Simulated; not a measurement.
## Single-point calculation, with input and output: Ni

Ni (Fm-3m, 2 atoms in the cell), computed with DFT, PBE, all-electron LAPW, spin-polarised.

Figures and captions count atoms from 1; the log counts them from 0 in places.

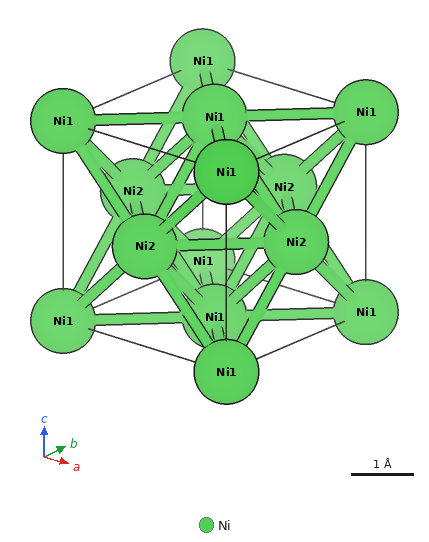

Fig. 1: The structure as given in the input (ball-and-stick view of the cell 2 times as large as that of the calculation, set on its symmetry axes, seen at an oblique angle; atoms are numbered from 1 in the order of the input). Near neighbours in the crystal (not all of them lie inside the picture): Ni has 12 Ni at 2.49 Å.

### Input file
```yaml
crystal:
  lattice:
    - [-1.7593077719, 1.7593077719, 0.0]
    - [0.0, 0.0, 3.5186155437]
    - [1.7593077719, 1.7593077719, 0.0]
  atoms:
    - { symbol: Ni, position: [0.0, 0.0, 0.0], spin: 1.0 }
    - { symbol: Ni, position: [0.5, 0.5, 0.5], spin: 1.0 }
magnetization:
  spin_polarized: true
kpoints:
  mp_grid: { grid: [15, 10, 15], shift: [0.5, 0.5, 0.5] }
scf:
  occupations: { method: tetrahedron_uncorrected }
  mixing: { algorithm: msr1, beta: 0.7, ndim: 2 }
hamiltonian:
  xc: pbe
  pseudopotentials: { kind: all_electron, lapw: { basis_error: 0.001 } }
output:
  forces: true
  stress: true
  eigenvalues: true
```

Command:
```bash
dft run input.yaml --threads 4 --pin off --max-ram 12288MiB --backend cpu --events-out ev --progress --plain --runs-dir out
```

### Log
```
LAPW: plane waves up to 9.027 Å⁻¹, error target 1.0e-3 eV per atom; small_component_spin mean_spin; Ni in spheres of 1.244 Å, 18 of its electrons in bands, Dirac shells [] (how accurate: hamiltonian.pseudopotentials.lapw.basis_error, Limitations)
Engine: dft, aarch64-unknown-linux-gnu
Pseudopotentials: kind: all_electron
Pseudopotential: Ni, LAPW, valence charge 18, lapw/all_electron/scalar/gaussian/Ni, Koelling and Harmon's equation, gaussian nucleus
Functional definition: PBE
  parameter kappa = 0.804
  parameter beta = 0.06672455060314922
  exchange = pbe_x(kappa = kappa, mu = beta*pi^2/3)
  correlation = pbe_c(beta = beta)
davidson cushion auto → on  (no smearing: the cushion is to keep the highest requested band from converging to the state above it; pin scf.eigensolver.cushion to override)
Crystal: 2 atoms, lattice volume = 21.781 Å³
Basis set: ecut = 310.46318820782267 eV, 263 PW (Γ), exchange–correlation at level 2
Bands: 23, of which v1, the nominal top of the filled ones, is band 18 counted from 1 (17 counted from 0)
Symmetry: 32 space group operations
Space group: Fm-3m (ITA 225), of the structure as read, at distance tolerance 2.8e-5 Å
Magnetic group: BNS 225.116 (UNI 1618), of the structure as read, at distance tolerance 2.8e-5 Å
k-points: 180 of 2250
Non-local potential: Ni, projectors of the file, none
Initial density: superposition of atomic densities (chi_scale 0.1, normalization cell)
Starting moments: Σ|m| = 2 μB on 2 of 2 sites
Initial wavefunctions: plane waves of lowest kinetic energy (no species holds an atomic orbital)
Functional: x = pbe(κ = 0.804, μ = 0.2195149727645171), c = pbe(β = 0.06672455060314922)
iter 1 solved again at ethr=1.16e-5 eV; its pass at ethr=1.00e-1 eV (dr2=4.16e-3 eV) is discarded
SCF iter   1: F=—  HF=-82765.643107 eV  |F-HF|=—  |Δ(HF+E_count)|=         —  Δρ=1.59e-2 (↑1.50e-2 ↓1.59e-2)  dr2=4.11e-3  dr2_m=4.67e-2  M=1.360 μB ∫|m|=1.478 μB  β_m=0.70  ethr=1.16e-5  ⟨swp⟩=3.7  Hψ=66918  notcnv=0
preconditioner: auto → Kerker (q_TF=auto, 2.967 Å⁻¹)  [metal: no gap  n_scr=6 (ndim 2)  ℏωp=35.6 eV  f_vac=0.000]
spin=Collinear: Kerker preconditioning applied to the charge; magnetization (m = ρ↑ − ρ↓) channel mixes plain (no charge-response kernel on spin).
SCF iter   2: F=—  HF=-82765.705627 eV  |F-HF|=—  |Δ(HF+E_count)|=   6.25e-2  Δρ=6.25e-3 (↑6.25e-3 ↓5.48e-3)  dr2=1.80e-3  dr2_m=5.69e-3  M=1.327 μB ∫|m|=1.482 μB  β_m=0.70  ethr=1.14e-5  ⟨swp⟩=3.0  Hψ=30032  notcnv=0
SCF iter   3: F=—  HF=-82765.691719 eV  |F-HF|=—  |Δ(HF+E_count)|=   1.39e-2  Δρ=4.11e-3 (↑3.30e-3 ↓4.11e-3)  dr2=1.41e-3  dr2_m=2.32e-3  M=1.254 μB ∫|m|=1.431 μB  β_m=0.70  ethr=5.01e-6  ⟨swp⟩=3.0  Hψ=30196  notcnv=0
SCF iter   4: F=—  HF=-82765.686420 eV  |F-HF|=—  |Δ(HF+E_count)|=   5.30e-3  Δρ=1.33e-3 (↑1.23e-3 ↓1.33e-3)  dr2=2.23e-4  dr2_m=2.59e-4  M=1.249 μB ∫|m|=1.431 μB  β_m=0.70  ethr=3.92e-6  ⟨swp⟩=2.8  Hψ=25681  notcnv=0
SCF iter   5: F=—  HF=-82765.687333 eV  |F-HF|=—  |Δ(HF+E_count)|=         —  Δρ=7.45e-4 (↑5.95e-4 ↓7.45e-4)  dr2=1.04e-4  dr2_m=6.17e-5  M=1.241 μB ∫|m|=1.424 μB  β_m=0.70  ethr=6.21e-7  ⟨swp⟩=2.0  Hψ=24875  notcnv=0
the basis was enlarged: its passes take 1.3 MiB over the memory plan, 4 of 4 planned eigensolver slots
SCF iter   6: F=—  HF=-82765.687663 eV  |F-HF|=—  |Δ(HF+E_count)|=   3.30e-4  Δρ=3.13e-4 (↑3.13e-4 ↓3.04e-4)  dr2=2.87e-5  dr2_m=5.03e-6  M=1.241 μB ∫|m|=1.425 μB  β_m=0.70  ethr=2.88e-7  ⟨swp⟩=2.6  Hψ=25299  notcnv=0
Mixer restart at iter 6: flushing history
spin-set hold released at iteration 6 (site moments contracting): the magnetisation degrees of freedom join the quasi-Newton model from the next iteration; the mixer history was flushed
SCF iter   7: F=—  HF=-82765.688799 eV  |F-HF|=—  |Δ(HF+E_count)|=   1.14e-3  Δρ=6.89e-4 (↑4.57e-4 ↓6.89e-4)  dr2=1.23e-4  dr2_m=1.63e-5  M=1.232 μB ∫|m|=1.417 μB  β_m=0.36  ethr=7.98e-8  ⟨swp⟩=3.1  Hψ=30300  notcnv=0  recentre
SCF iter   8: F=—  HF=-82765.687493 eV  |F-HF|=—  |Δ(HF+E_count)|=   1.31e-3  Δρ=2.13e-4 (↑1.92e-4 ↓2.13e-4)  dr2=1.50e-5  dr2_m=3.14e-6  M=1.239 μB ∫|m|=1.423 μB  β_m=0.72  ethr=7.98e-8  ⟨swp⟩=3.0  Hψ=30274  notcnv=0
SCF iter   9: F=—  HF=-82765.687544 eV  |F-HF|=—  |Δ(HF+E_count)|=   5.04e-5  Δρ=9.64e-5 (↑9.09e-5 ↓9.64e-5)  dr2=2.91e-6  dr2_m=2.57e-8  M=1.238 μB ∫|m|=1.422 μB  β_m=0.56  ethr=4.17e-8  ⟨swp⟩=2.0  Hψ=24874  notcnv=0
SCF iter  10: F=—  HF=-82765.687615 eV  |F-HF|=—  |Δ(HF+E_count)|=   7.15e-5  Δρ=2.21e-4 (↑1.46e-4 ↓2.21e-4)  dr2=1.42e-5  dr2_m=1.64e-6  M=1.235 μB ∫|m|=1.419 μB  β_m=0.40  ethr=8.09e-9  ⟨swp⟩=3.1  Hψ=30309  notcnv=0  recentre
SCF iter  11: F=—  HF=-82765.687502 eV  |F-HF|=—  |Δ(HF+E_count)|=   1.13e-4  Δρ=6.74e-5 (↑5.00e-5 ↓6.74e-5)  dr2=1.96e-6  dr2_m=1.64e-7  M=1.237 μB ∫|m|=1.421 μB  β_m=0.70  ethr=8.09e-9  ⟨swp⟩=3.0  Hψ=30106  notcnv=0
SCF iter  12: F=—  HF=-82765.687504 eV  |F-HF|=—  |Δ(HF+E_count)|=   1.52e-6  Δρ=3.73e-5 (↑2.84e-5 ↓3.73e-5)  dr2=6.75e-7  dr2_m=3.26e-8  M=1.236 μB ∫|m|=1.421 μB  β_m=0.85  ethr=5.45e-9  ⟨swp⟩=2.0  Hψ=24872  notcnv=0
SCF iter  13: F=—  HF=-82765.687506 eV  |F-HF|=—  |Δ(HF+E_count)|=   2.17e-6  Δρ=2.38e-5 (↑1.72e-5 ↓2.38e-5)  dr2=2.12e-7  dr2_m=8.22e-9  M=1.236 μB ∫|m|=1.420 μB  β_m=0.54  ethr=1.87e-9  ⟨swp⟩=2.5  Hψ=25186  notcnv=0  recentre
SCF iter  14: F=—  HF=-82765.687505 eV  |F-HF|=—  |Δ(HF+E_count)|=   1.02e-6  Δρ=1.48e-5 (↑1.32e-5 ↓1.48e-5)  dr2=9.12e-8  dr2_m=4.80e-10  M=1.236 μB ∫|m|=1.420 μB  β_m=0.42  ethr=5.88e-10  ⟨swp⟩=3.0  Hψ=29363  notcnv=0
SCF iter  15: F=—  HF=-82765.687505 eV  |F-HF|=—  |Δ(HF+E_count)|=   2.67e-7  Δρ=2.41e-5 (↑1.67e-5 ↓2.41e-5)  dr2=2.63e-7  dr2_m=1.31e-8  M=1.236 μB ∫|m|=1.420 μB  β_m=0.34  ethr=2.53e-10  ⟨swp⟩=3.0  Hψ=29543  notcnv=0
SCF iter  16: F=—  HF=-82765.687504 eV  |F-HF|=—  |Δ(HF+E_count)|=   2.97e-7  Δρ=1.41e-5 (↑1.07e-5 ↓1.41e-5)  dr2=1.06e-7  dr2_m=2.91e-9  M=1.236 μB ∫|m|=1.420 μB  β_m=0.67  ethr=2.53e-10  ⟨swp⟩=2.1  Hψ=24909  notcnv=0
SCF iter  17: F=—  HF=-82765.687505 eV  |F-HF|=—  |Δ(HF+E_count)|=   1.04e-7  Δρ=9.99e-6 (↑7.30e-6 ↓9.99e-6)  dr2=5.12e-8  dr2_m=1.47e-9  M=1.236 μB ∫|m|=1.420 μB  β_m=0.65  ethr=2.53e-10  ⟨swp⟩=2.0  Hψ=24872  notcnv=0
SCF iter  18: F=—  HF=-82765.687505 eV  |F-HF|=—  |Δ(HF+E_count)|=   1.13e-7  Δρ=6.02e-6 (↑5.21e-6 ↓6.02e-6)  dr2=1.07e-8  dr2_m=2.60e-10  M=1.236 μB ∫|m|=1.420 μB  β_m=0.46  ethr=1.42e-10  ⟨swp⟩=2.8  Hψ=25612  notcnv=0  recentre
SCF iter  19: F=-82765.687504 eV  HF=-82765.687504 eV  |F-HF|=5.68e-10  |Δ(HF+E_count)|=   1.51e-7  Δρ=5.34e-6 (↑4.19e-6 ↓5.34e-6)  dr2=1.68e-8  dr2_m=2.35e-10  M=1.236 μB ∫|m|=1.420 μB  ethr=2.97e-11  ⟨swp⟩=3.0  Hψ=29026  notcnv=0
SCF 1 converged in 19 iterations: F = -82765.687504 eV  dr2 = 1.68e-8
```

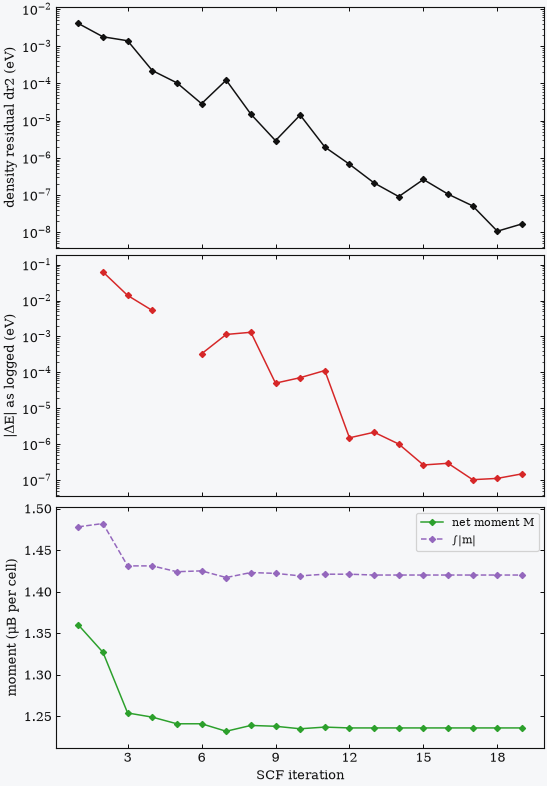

Fig. 2: Convergence of the self-consistent field: density residual dr2, size of the energy change and magnetic moment against the SCF iteration. The residual falls unevenly and jumps up by a factor of two or more 3 times on the way down. The net moment goes from 1.4 to 1.2 μB per cell.

```
SCF converged after 19 iterations
Magnetization: 1.2362 μB (18.6181 up, 17.3819 down)
Absolute magnetization: 1.4203 μB (∫|ρ↑−ρ↓|)
Spin contamination: 0.0155 ħ² per cell (⟨S²⟩ above its minimum at these occupations)
Per-site moments (μB) at R_I (Å): [(0.642645536020213, 1.2440184371496819), (0.642645536020213, 1.2440184371496819)]
Free energy (F): -82765.687504 eV
Harris-Foulkes:  -82765.687504 eV  (|F-HF|=5.68e-10)
Internal energy: -82765.686858 eV  (E = F + TS)
E sigma→0 (E₀):  -82765.687504 eV
Entropy (-TS):   -0.000646 eV (-0.323 meV/atom)
Fermi energy:    18.292331 eV
--- Per-component energies (eV) ---
  E_band       = -564.814972
  E_kinetic    = 84091.073561
  E_xc         = -3461.597003
  E_electrostatic = -163395.163416  (all electrons and nuclei)
  E_smearing   = -0.000646  (= −TS)
  E_closure    = 0.000000  (closes the sum)
  E_atoms      = -82751.511807  (free atoms, spherical and without spin; not in F)
  Σ components = -82765.687504   (vs F -82765.687504, Δ=0.00e0)
  Basis errors (estimates in eV, not in F): energy 2.2e-4 per atom: plane waves 1.7e-4 (1.2e-4 summed), levels above the bands 0.0e0, relativity 6.2e-9, radial functions 5.2e-5, core shells 1.2e-9; eigenvalues (radial functions only) 1.1e-6; not estimated: angular momenta, meshes, grids; target (lapw.basis_error) 1.0e-3; muffin-tin radii Ni 1.244 Å
--- Forces (eV/Å), atoms counted from 1 ---
  atom   1  Ni    -0.00000000     0.00000000    -0.00000000
  atom   2  Ni    -0.00000000     0.00000000     0.00000000
  max |Σ_I F_I| component: 2.10e-31 eV/Å
--- Stress (GPa, compression-positive) ---
        0.062624      -0.000000       0.000000
       -0.000000       0.062624       0.000000
        0.000000       0.000000       0.084341
  P = ⅓ Tr σ = 0.0699 GPa (0.699 kbar)
--- Band table (eV; the first three rows and the last of 360) ---
  k-point 0 ↑: bands = ["-85.3804", "-85.3370", "-45.8377", "-45.7212", "-45.7198", "-45.6423", "-45.6401", "-45.6358", "9.2628", "13.6321", "14.0753", "15.8016", "15.8459", "15.8557", "17.0110", "17.0347", "17.6408", "17.7256", "17.7914", "20.6312", "27.6850", "32.6553", "32.8083"]
  k-point 1 ↑: bands = ["-85.3785", "-85.3370", "-45.8325", "-45.7287", "-45.7176", "-45.6542", "-45.6415", "-45.6385", "9.4931", "13.7501", "14.1520", "15.7363", "15.9024", "15.9067", "16.9592", "17.0459", "17.2330", "17.6110", "17.7756", "21.2552", "27.7504", "30.8561", "33.0839"]
  k-point 2 ↑: bands = ["-85.3749", "-85.3372", "-45.8227", "-45.7426", "-45.7128", "-45.6757", "-45.6454", "-45.6433", "9.9441", "13.9628", "14.2981", "15.6207", "15.9944", "15.9986", "16.7044", "16.8779", "17.0771", "17.4273", "17.7156", "22.2177", "27.7724", "28.7011", "33.7283"]
  k-point 179 ↓: bands = ["-84.5075", "-84.5075", "-44.9869", "-44.9869", "-44.9667", "-44.9667", "-44.9138", "-44.9138", "14.8246", "14.8246", "15.5715", "15.5715", "16.0313", "16.0313", "17.5324", "17.5324", "18.6895", "18.6895", "25.3743", "25.3743", "26.8612", "26.8612", "28.2813"]
```

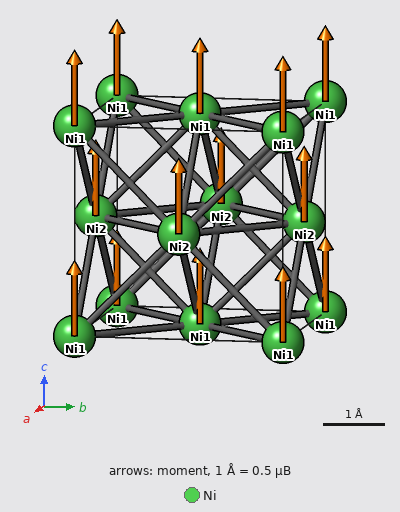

Fig. 3: Magnetic moments of the sites as orange arrows (ball-and-stick view of the cell 2 times as large as that of the calculation, set on its symmetry axes, seen slightly off an axis; atoms are numbered from 1 in the order of the input); small moments hardly show. The run is collinear, so the axis drawn is arbitrary. Site moments: Ni1, Ni2 (0.64 μB). They are counted near the atoms and needn't add up to the moment of the cell.

### Results in brief

| quantity | value |
| --- | --- |
| outcome | converged |
| space group (tolerance 0.01 Å) | Fm-3m (225) |
| electrons in bands (core shells apart) | 36 |
| free energy | −82765.6875 eV |
| Fermi energy | 18.292 eV |
| net moment of the cell | 1.24 μB |
| integrated absolute moment | 1.42 μB |
| pressure | 0.07 GPa |
| largest force (length of the vector) | under 0.001 eV/Å |
| hardware | 4 threads of Arm Neoverse V1, 24 GiB of memory available, shared host |
| wall time | 33 s (CPU time 2.1 min) |
| peak memory | 0.84 GiB |

### Remarks

Settings chosen away from the usual ones: scf.occupations.width = null, scf.occupations.method = "tetrahedron_uncorrected", scf.mixing.algorithm = "msr1", scf.mixing.beta = 0.7, scf.mixing.ndim = 2, kpoints.mp_grid.shift = [0.5, 0.5, 0.5].
